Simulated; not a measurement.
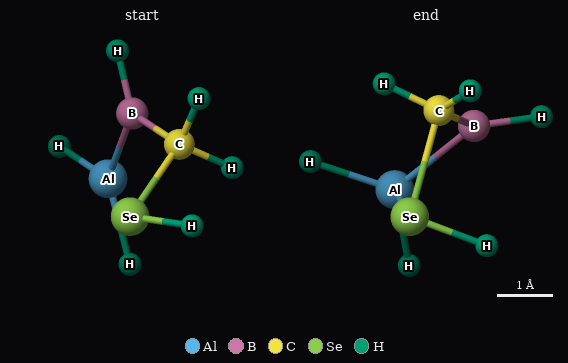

The structure of CH6AlBSe before (left) and after (right) a relaxation, at one scale.

The picture is a ball-and-stick view, seen from a free direction.

The run was meant to prepare an end point of a later path (hydrogen shift) calculation, from a guessed geometry; whether the relaxed structure still is that end point isn't judged here.

The calculation used RKS PBE-D4/def2-mTZVP.

The input:
```yaml
crystal:
  periodic: [false, false, false]
  atoms:
    - { symbol: Al, position_ang: [-0.7124, 1.9042, -0.116] }
    - { symbol: B, position_ang: [-0.4215, 0.1497, 0.8429] }
    - { symbol: C, position_ang: [0.5502, -0.925, 0.2315] }
    - { symbol: Se, position_ang: [-0.0963, -1.7061, -1.3687] }
    - { symbol: H, position_ang: [-0.0699, 2.223, -1.5583] }
    - { symbol: H, position_ang: [-1.7169, 3.0608, 0.5309] }
    - { symbol: H, position_ang: [-0.8687, -0.0164, 1.9145] }
    - { symbol: H, position_ang: [0.7893, -1.7096, 0.9889] }
    - { symbol: H, position_ang: [1.5566, -0.4261, 0.0481] }
    - { symbol: H, position_ang: [1.0728, -2.6056, -1.511] }
basis:
  gaussian: { orbitals: def2-mTZVP }
hamiltonian:
  xc: pbe
  dispersion: d4
relax:
  f_tol: 0.02
  max_steps: 50
```

Launched with:
```bash
dft run input.yaml --threads 2 --pin off --max-ram 3072MiB --backend cpu --events-out ev --progress --plain --runs-dir out
```

Describe what moved and what it gained.

Answer. The relaxation stopped without meeting its thresholds, so the last structure isn't shown to be converged. It used up its limit of 50 steps. H7 moves most after the best rigid fit: 2.83 Å. Largest moves by element: H 2.83 Å, B 1.09 Å, C 0.77 Å, Se 0.67 Å, Al 0.42 Å. Among the contacts that change: Al1–Se4 3.871 → 2.808 Å, C3–Se4 1.894 → 2.022 Å, Al1–B2 2.020 → 2.137 Å, B2–H7 1.173 → 1.249 Å. New bonds form: Al1–Se4 (3.87 → 2.81 Å). Among the angles between lasting bonds that change: B2–C3–Se4 113.5° → 92.9°, B2–C3–H9 108.0° → 123.7°, Al1–B2–C3 119.9° → 105.7°. Among other motions, groups turn about Al1–B2 by about 145°, C3–Se4 by about 125°. After 44 accepted moves (49 points after the start) the energy has fallen by 22.4 kcal/mol. Largest force component: 2.3 eV/Å at the start, 0.62 eV/Å at the end. The line search rejected the trial steps at points 19, 27, 33, 36, 42 of the run, counted from 0.

The PBE-D4/def2-mTZVP relaxation behind this (10 atoms in its input) lasted 81 s of wall time on 2 threads of Intel Xeon 6975P-C (Granite Rapids), with a peak memory of 0.17 GiB. The host was shared, and the program was a development build.
